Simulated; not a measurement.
## Run report: Al46Na2O72, geometry relaxation (part 1 of 3)

Al46Na2O72 (defect cell, 120 atoms in the cell), computed with DFT, PBEsol, PAW, plane waves.

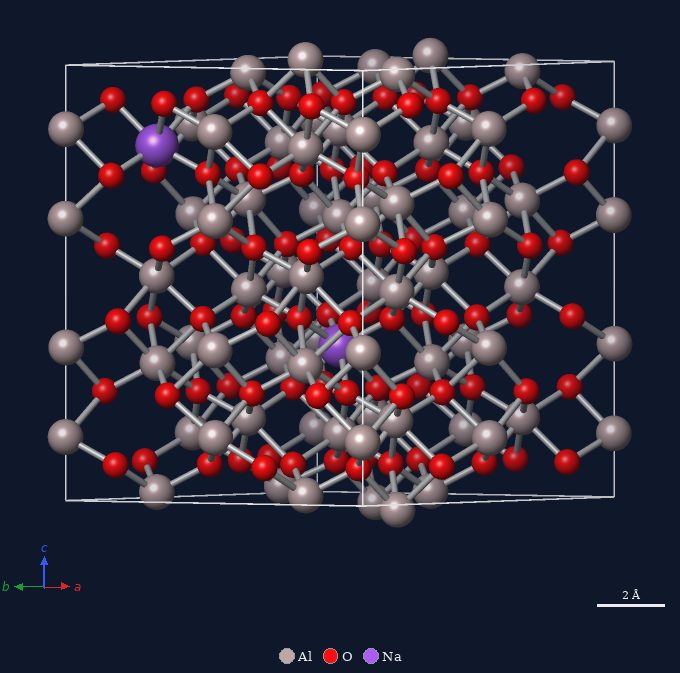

The structure as given in the input (ball-and-stick view of the cell of the calculation, seen at an oblique angle). An atom can appear more than once, as a periodic image.

### Input file
```yaml
crystal:
  lattice:
    - [9.547862, 0.000000, 0.000000]
    - [-4.773931, 8.268691, 0.000000]
    - [0.000000, 0.000000, 13.013576]
  atoms:
    - { symbol: Al, position: [0.333331, 0.172148, 0.187446] }
    - { symbol: Al, position: [0.334080, 0.668678, 0.186877] }
    - { symbol: Al, position: [0.831098, 0.166500, 0.184134] }
    - { symbol: Al, position: [0.827236, 0.666306, 0.187163] }
    - { symbol: Al, position: [0.167162, 0.334479, 0.016801] }
    - { symbol: Al, position: [0.163376, 0.831784, 0.018462] }
    - { symbol: Al, position: [0.663335, 0.333595, 0.016273] }
    - { symbol: Al, position: [0.665257, 0.836229, 0.021669] }
    - { symbol: Al, position: [0.166240, 0.334421, 0.314556] }
    - { symbol: Al, position: [0.166681, 0.832578, 0.314098] }
    - { symbol: Al, position: [0.665509, 0.330112, 0.312605] }
    - { symbol: Al, position: [0.670976, 0.834855, 0.314493] }
    - { symbol: Al, position: [0.167056, 0.332400, 0.520201] }
    - { symbol: Al, position: [0.166782, 0.834945, 0.514995] }
    - { symbol: Al, position: [0.664788, 0.333234, 0.519249] }
    - { symbol: Al, position: [0.668117, 0.832168, 0.517593] }
    - { symbol: Al, position: [0.003795, 0.002026, 0.351709] }
    - { symbol: Al, position: [0.002725, 0.500984, 0.351259] }
    - { symbol: Al, position: [0.494282, 0.993371, 0.352832] }
    - { symbol: Al, position: [0.996846, 0.998321, 0.146178] }
    - { symbol: Al, position: [0.999733, 0.496917, 0.150290] }
    - { symbol: Al, position: [0.499471, 0.995715, 0.145895] }
    - { symbol: Al, position: [0.505895, 0.503612, 0.149868] }
    - { symbol: Al, position: [0.000497, 0.001644, 0.647508] }
    - { symbol: Al, position: [0.001961, 0.499526, 0.648234] }
    - { symbol: Al, position: [0.503005, 0.996791, 0.647340] }
    - { symbol: Al, position: [0.499080, 0.499215, 0.646964] }
    - { symbol: Al, position: [0.999000, 0.998541, 0.852987] }
    - { symbol: Al, position: [0.998508, 0.498637, 0.852805] }
    - { symbol: Al, position: [0.495812, 0.995352, 0.855724] }
    - { symbol: Al, position: [0.495044, 0.498077, 0.849981] }
    - { symbol: Al, position: [0.333043, 0.167465, 0.686061] }
    - { symbol: Al, position: [0.334551, 0.669493, 0.688753] }
    - { symbol: Al, position: [0.832911, 0.167761, 0.682086] }
    - { symbol: Al, position: [0.834755, 0.665797, 0.685657] }
    - { symbol: Al, position: [0.332484, 0.167500, 0.482973] }
    - { symbol: Al, position: [0.334255, 0.666345, 0.481674] }
    - { symbol: Al, position: [0.831983, 0.167957, 0.483562] }
    - { symbol: Al, position: [0.834628, 0.666678, 0.482716] }
    - { symbol: Al, position: [0.339868, 0.171274, 0.982240] }
    - { symbol: Al, position: [0.334458, 0.669472, 0.979831] }
    - { symbol: Al, position: [0.832444, 0.167064, 0.979611] }
    - { symbol: Al, position: [0.836299, 0.665716, 0.982811] }
    - { symbol: Al, position: [0.163310, 0.331656, 0.813724] }
    - { symbol: Al, position: [0.667884, 0.334387, 0.815885] }
    - { symbol: Al, position: [0.664493, 0.832315, 0.810917] }
    - { symbol: O, position: [0.153634, 0.998529, 0.248439] }
    - { symbol: O, position: [0.150876, 0.500667, 0.249096] }
    - { symbol: O, position: [0.651824, 0.000322, 0.249844] }
    - { symbol: O, position: [0.654738, 0.503096, 0.251259] }
    - { symbol: O, position: [0.332423, 0.015303, 0.083361] }
    - { symbol: O, position: [0.330540, 0.514269, 0.081518] }
    - { symbol: O, position: [0.833681, 0.017076, 0.083063] }
    - { symbol: O, position: [0.832962, 0.515197, 0.083308] }
    - { symbol: O, position: [0.001540, 0.150756, 0.250852] }
    - { symbol: O, position: [0.999862, 0.656588, 0.245921] }
    - { symbol: O, position: [0.501082, 0.155110, 0.248974] }
    - { symbol: O, position: [0.499493, 0.657110, 0.253280] }
    - { symbol: O, position: [0.348210, 0.347349, 0.248401] }
    - { symbol: O, position: [0.345418, 0.845729, 0.246128] }
    - { symbol: O, position: [0.851873, 0.350803, 0.250534] }
    - { symbol: O, position: [0.846628, 0.846478, 0.251857] }
    - { symbol: O, position: [0.186290, 0.171717, 0.080985] }
    - { symbol: O, position: [0.182681, 0.669706, 0.084043] }
    - { symbol: O, position: [0.679113, 0.164604, 0.083728] }
    - { symbol: O, position: [0.687373, 0.669902, 0.081308] }
    - { symbol: O, position: [0.182429, 0.015166, 0.581263] }
    - { symbol: O, position: [0.180261, 0.518040, 0.583011] }
    - { symbol: O, position: [0.679058, 0.011643, 0.583610] }
    - { symbol: O, position: [0.682795, 0.514176, 0.580258] }
    - { symbol: O, position: [0.166054, 0.180768, 0.414462] }
    - { symbol: O, position: [0.171450, 0.683829, 0.417571] }
    - { symbol: O, position: [0.667667, 0.180671, 0.417273] }
    - { symbol: O, position: [0.664825, 0.676117, 0.417161] }
    - { symbol: O, position: [0.017776, 0.333617, 0.413874] }
    - { symbol: O, position: [0.012515, 0.834609, 0.413517] }
    - { symbol: O, position: [0.509369, 0.331931, 0.415896] }
    - { symbol: O, position: [0.511768, 0.834097, 0.415298] }
    - { symbol: O, position: [0.013862, 0.184951, 0.915291] }
    - { symbol: O, position: [0.014800, 0.681215, 0.914883] }
    - { symbol: O, position: [0.512446, 0.178330, 0.917049] }
    - { symbol: O, position: [0.512719, 0.681594, 0.918102] }
    - { symbol: O, position: [0.001815, 0.346753, 0.752354] }
    - { symbol: O, position: [0.001986, 0.848708, 0.747810] }
    - { symbol: O, position: [0.498501, 0.348230, 0.749724] }
    - { symbol: O, position: [0.504062, 0.847482, 0.752684] }
    - { symbol: O, position: [0.485194, 0.315412, 0.083003] }
    - { symbol: O, position: [0.486722, 0.822649, 0.084624] }
    - { symbol: O, position: [0.982211, 0.316540, 0.083780] }
    - { symbol: O, position: [0.986583, 0.821173, 0.083874] }
    - { symbol: O, position: [0.483794, 0.168230, 0.582360] }
    - { symbol: O, position: [0.483861, 0.665300, 0.583135] }
    - { symbol: O, position: [0.987053, 0.168757, 0.581874] }
    - { symbol: O, position: [0.987449, 0.665319, 0.583286] }
    - { symbol: O, position: [0.336363, 0.321287, 0.582786] }
    - { symbol: O, position: [0.332251, 0.818940, 0.586113] }
    - { symbol: O, position: [0.832640, 0.318475, 0.579737] }
    - { symbol: O, position: [0.830236, 0.817711, 0.584359] }
    - { symbol: O, position: [0.317250, 0.481847, 0.419175] }
    - { symbol: O, position: [0.316906, 0.986225, 0.415331] }
    - { symbol: O, position: [0.821274, 0.488998, 0.417418] }
    - { symbol: O, position: [0.818340, 0.986629, 0.418744] }
    - { symbol: O, position: [0.315705, 0.331100, 0.916859] }
    - { symbol: O, position: [0.322284, 0.833148, 0.916519] }
    - { symbol: O, position: [0.819612, 0.331984, 0.917400] }
    - { symbol: O, position: [0.818157, 0.829269, 0.917750] }
    - { symbol: O, position: [0.344581, 0.995178, 0.750385] }
    - { symbol: O, position: [0.350549, 0.501240, 0.749095] }
    - { symbol: O, position: [0.847315, 0.996619, 0.748684] }
    - { symbol: O, position: [0.846955, 0.497009, 0.749164] }
    - { symbol: O, position: [0.151483, 0.149211, 0.748676] }
    - { symbol: O, position: [0.155818, 0.653282, 0.751532] }
    - { symbol: O, position: [0.655540, 0.155394, 0.750099] }
    - { symbol: O, position: [0.648290, 0.649766, 0.751065] }
    - { symbol: O, position: [0.173501, 0.491264, 0.915837] }
    - { symbol: O, position: [0.167381, 0.983008, 0.916749] }
    - { symbol: O, position: [0.666334, 0.487657, 0.918117] }
    - { symbol: O, position: [0.664725, 0.986468, 0.917171] }
    - { symbol: Na, position: [0.499659, 0.499367, 0.351738] }
    - { symbol: Na, position: [0.167946, 0.835058, 0.813964] }
  symmetry: { detect: false }
kpoints:
  mp_grid: { grid: [1, 1, 1], shift: [0.25, 0.25, 0.25] }
hamiltonian:
  xc: pbesol
scf:
  occupations: { method: fermi_dirac, width: 0.01 }
relax:
  f_tol: 0.03
  max_steps: 80
  escape_saddle: false
  adjacent_minimum: "off"
output:
  forces: true
  eigenvalues: true
  populations: true
  write_density: true
  write_potential: true
  elf: true
  volumetric_format: npy
```

Launched with:
```bash
dft run in.yaml --threads 4 --pin off --max-ram 42750MiB --runs-dir r --events-out ev --progress --plain --backend cuda --devices 0, --max-vram 37GiB
```

### Output
```
Pseudopotentials: kind: paw
Functional definition: PBEsol
  exchange = pbesol_x
  correlation = pbesol_c
Crystal: 120 atoms, lattice volume = 1027.400 Å³
Basis set: ecut = 420 eV, 20023 PW (Γ), exchange–correlation on 128×128×180 points (8 copies of the dense FFT grid, shifted against one another)
Bands: 414, of which v1, the nominal top of the filled ones, is band 294 counted from 1 (293 counted from 0)
Symmetry: 1 space group operations
k-points: 1
Non-local potential: Al, projectors of the file, l = 0: 2, l = 1: 2, l = 2: 1
Non-local potential: O, projectors of the file, l = 0: 2, l = 1: 2, l = 2: 1
Non-local potential: Na, projectors of the file, l = 0: 3, l = 1: 2, l = 2: 1
PAW form: soft (Blöchl's): semilocal exchange-correlation on the pseudo side does not see the compensation charge
PAW frozen core: Al, regenerated for the run's functional, and the local potential with it (the file was generated under x = pbe(κ = 0.804, μ = 0.2195149727645171), c = pbe(β = 0.06672455060314922))
PAW frozen core: O, regenerated for the run's functional, and the local potential with it (the file was generated under x = pbe(κ = 0.804, μ = 0.2195149727645171), c = pbe(β = 0.06672455060314922))
PAW frozen core: Na, regenerated for the run's functional, and the local potential with it (the file was generated under x = pbe(κ = 0.804, μ = 0.2195149727645171), c = pbe(β = 0.06672455060314922))
PAW one-centre angular grid: Al, 110 points (default); XC on 64 Gauss nodes
PAW one-centre angular grid: O, 110 points (default); XC on 64 Gauss nodes
PAW one-centre angular grid: Na, 110 points (default); XC on 64 Gauss nodes
Initial density: superposition of atomic densities (neutral atoms: chi_scale 0, normalization atom), corrected by the library's trained network
Initial wavefunctions: pseudopotential atomic-orbital guess
Functional: x = pbesol(κ = 0.804, μ = 0.12345679012345678), c = pbesol(β = 0.046)
SCF iter   1: F=—  HF=-67626.926936 eV  |F-HF|=—  |Δ(HF+E_count)|=         —  Δρ=3.08e-2  dr2=1.31e1  ethr=1.77e-3  ⟨swp⟩=7.0  Hψ=2030  notcnv=0  defer=40
preconditioner: auto → Resta (q_TF=auto, 2.486 Å⁻¹)  ε∞=3.6  [insulator: Δε(μ)=0.025 eV  Ē_g=17.266 eV  σ=0.010 eV  W_gap=0.56  n_scr=286 (ndim 8)  ℏωp=28.0 eV  f_vac=0.000  D(μ)=69.20/eV (n_scr^D=734)  ε∞_Penn≈3.6]
SCF iter   2: F=—  HF=-67625.262512 eV  |F-HF|=—  |Δ(HF+E_count)|=    1.66e0  Δρ=1.72e-2  dr2=3.83e0  ethr=1.77e-3  ⟨swp⟩=2.0  Hψ=492  notcnv=0  defer=111
SCF iter   3: F=—  HF=-67624.905747 eV  |F-HF|=—  |Δ(HF+E_count)|=   3.57e-1  Δρ=8.07e-3  dr2=9.45e-1  ethr=6.51e-4  ⟨swp⟩=2.0  Hψ=310  notcnv=0  defer=111
SCF iter   4: F=—  HF=-67624.805317 eV  |F-HF|=—  |Δ(HF+E_count)|=   1.00e-1  Δρ=6.21e-3  dr2=8.21e-1  ethr=1.61e-4  ⟨swp⟩=2.0  Hψ=481  notcnv=0  defer=111
SCF iter   5: F=—  HF=-67624.785919 eV  |F-HF|=—  |Δ(HF+E_count)|=   1.94e-2  Δρ=4.53e-3  dr2=2.68e-1  ethr=1.40e-4  ⟨swp⟩=1.0  Hψ=303  notcnv=0  defer=111
SCF iter   6: F=—  HF=-67624.778793 eV  |F-HF|=—  |Δ(HF+E_count)|=   7.13e-3  Δρ=3.84e-3  dr2=2.72e-1  ethr=4.55e-5  ⟨swp⟩=1.0  Hψ=303  notcnv=0  defer=111
SCF iter   7: F=—  HF=-67624.776573 eV  |F-HF|=—  |Δ(HF+E_count)|=   2.22e-3  Δρ=3.24e-3  dr2=2.47e-1  ethr=4.55e-5  ⟨swp⟩=1.0  Hψ=303  notcnv=0  defer=111
SCF iter   8: F=—  HF=-67624.775053 eV  |F-HF|=—  |Δ(HF+E_count)|=   1.52e-3  Δρ=1.81e-3  dr2=7.68e-2  ethr=4.20e-5  ⟨swp⟩=1.0  Hψ=303  notcnv=0  defer=111
SCF iter   9: F=—  HF=-67624.774860 eV  |F-HF|=—  |Δ(HF+E_count)|=   1.92e-4  Δρ=6.30e-4  dr2=1.10e-2  ethr=1.31e-5  ⟨swp⟩=1.0  Hψ=303  notcnv=0  defer=111
SCF iter  10: F=—  HF=-67624.774679 eV  |F-HF|=—  |Δ(HF+E_count)|=   1.82e-4  Δρ=2.91e-4  dr2=1.97e-3  ethr=1.87e-6  ⟨swp⟩=1.0  Hψ=303  notcnv=0  defer=111
SCF iter  11: F=—  HF=-67624.774627 eV  |F-HF|=—  |Δ(HF+E_count)|=   5.17e-5  Δρ=2.09e-4  dr2=1.00e-3  ethr=3.36e-7  ⟨swp⟩=1.0  Hψ=303  notcnv=0  defer=111
SCF iter  12: F=—  HF=-67624.774610 eV  |F-HF|=—  |Δ(HF+E_count)|=   1.66e-5  Δρ=1.24e-4  dr2=3.37e-4  ethr=1.71e-7  ⟨swp⟩=1.0  Hψ=303  notcnv=0  defer=111
SCF iter  13: F=—  HF=-67624.774602 eV  |F-HF|=—  |Δ(HF+E_count)|=   8.20e-6  Δρ=8.71e-5  dr2=1.43e-4  ethr=5.74e-8  ⟨swp⟩=1.0  Hψ=303  notcnv=0  defer=111
SCF iter  14: F=—  HF=-67624.774599 eV  |F-HF|=—  |Δ(HF+E_count)|=   3.46e-6  Δρ=4.57e-5  dr2=3.30e-5  ethr=2.43e-8  ⟨swp⟩=1.0  Hψ=303  notcnv=0  defer=111
SCF iter  15: F=-67624.774585 eV  HF=-67624.774597 eV  |F-HF|=1.20e-5  |Δ(HF+E_count)|=   1.27e-6  Δρ=2.62e-5  dr2=1.27e-5  ethr=3.83e-9  ⟨swp⟩=22.0  Hψ=4184  notcnv=0
SCF 1 converged in 15 iterations: F = -67624.774585 eV  dr2 = 1.27e-5
  greatest PAW one-centre occupation: 1.004 electrons in one spin orbital (limit 2), on the Na atom at site 119 (counted from 0), in its partial waves of l = 1
relax step   1: F+E_penalty+E_count = -67624.77458537 eV  Δ(F+E_penalty+E_count) = +0.000e0 eV  max|allowed force component| = 4.213e0 eV/Å  Δτ_max = 0.0000 Å  (15 SCF iters, dr2 threshold 2.25e-5 eV, accepted)
Initial density: handed on by an earlier stage of this run
Initial wavefunctions: those handed on with the density
iter 1 solved again at ethr=3.71e-4 eV; its pass at ethr=3.10e-3 eV (dr2=2.18e0 eV) is discarded
SCF iter   1: F=—  HF=-67628.548100 eV  |F-HF|=—  |Δ(HF+E_count)|=         —  Δρ=1.16e-2  dr2=2.16e0  ethr=3.71e-4  ⟨swp⟩=2.0  Hψ=1297  notcnv=0  defer=111
preconditioner: auto → Resta (q_TF=auto, 2.486 Å⁻¹)  ε∞=3.6  [insulator: Δε(μ)=0.027 eV  Ē_g=17.516 eV  σ=0.010 eV  W_gap=0.59  n_scr=286 (ndim 8)  ℏωp=28.0 eV  f_vac=0.000  D(μ)=86.78/eV (n_scr^D=994)  ε∞_Penn≈3.6]
SCF iter   2: F=—  HF=-67628.450396 eV  |F-HF|=—  |Δ(HF+E_count)|=   9.77e-2  Δρ=1.12e-2  dr2=1.93e0  ethr=3.68e-4  ⟨swp⟩=1.0  Hψ=303  notcnv=0  defer=111
preconditioner: auto → Kerker (q_TF=auto, 2.486 Å⁻¹)  [metal: Δε(μ)=0.007 eV  Ē_g=17.520 eV  σ=0.010 eV  W_gap=0.16  n_scr=286 (ndim 8)  ℏωp=28.0 eV  f_vac=0.000  D(μ)=121.10/eV (n_scr^D=1668)]
relax step   2: F+E_penalty+E_count = -67628.39326730 eV  Δ(F+E_penalty+E_count) = -3.619e0 eV  max|allowed force component| = 2.553e0 eV/Å  Δτ_max = 0.0967 Å  (13 SCF iters, dr2 threshold 1.00e-4 eV, accepted)
preconditioner: auto → Resta (q_TF=auto, 2.486 Å⁻¹)  ε∞=3.5  [insulator: Δε(μ)=0.043 eV  Ē_g=17.594 eV  σ=0.010 eV  W_gap=0.79  n_scr=286 (ndim 8)  ℏωp=28.0 eV  f_vac=0.000  D(μ)=38.01/eV (n_scr^D=298)  ε∞_Penn≈3.5]
relax step   3: F+E_penalty+E_count = -67630.86892091 eV  Δ(F+E_penalty+E_count) = -2.476e0 eV  max|allowed force component| = 2.831e-1 eV/Å  Δτ_max = 0.1713 Å  (16 SCF iters, dr2 threshold 1.00e-4 eV, accepted)
preconditioner: auto → Resta (q_TF=auto, 2.486 Å⁻¹)  ε∞=3.5  [insulator: Δε(μ)=0.057 eV  Ē_g=17.593 eV  σ=0.010 eV  W_gap=0.89  n_scr=286 (ndim 8)  ℏωp=28.0 eV  f_vac=0.000  D(μ)=24.12/eV (n_scr^D=134)  ε∞_Penn≈3.5]
relax step   4: F+E_penalty+E_count = -67630.87732406 eV  Δ(F+E_penalty+E_count) = -8.403e-3 eV  max|allowed force component| = 4.542e-1 eV/Å  Δτ_max = 0.1832 Å  (15 SCF iters, dr2 threshold 5.01e-6 eV, accepted)
preconditioner: auto → Resta (q_TF=auto, 2.486 Å⁻¹)  ε∞=3.5  [insulator: Δε(μ)=0.074 eV  Ē_g=17.590 eV  σ=0.010 eV  W_gap=0.95  n_scr=286 (ndim 8)  ℏωp=28.0 eV  f_vac=0.000  D(μ)=11.20/eV (n_scr^D=52)  ε∞_Penn≈3.5]
```

Time and hardware: the PBEsol relaxation behind this (120 atoms in its input) took 34 s (wall time) on one NVIDIA H100 GPU, with 4 threads of AMD EPYC 7R13. The host was shared, and the program was a development build.
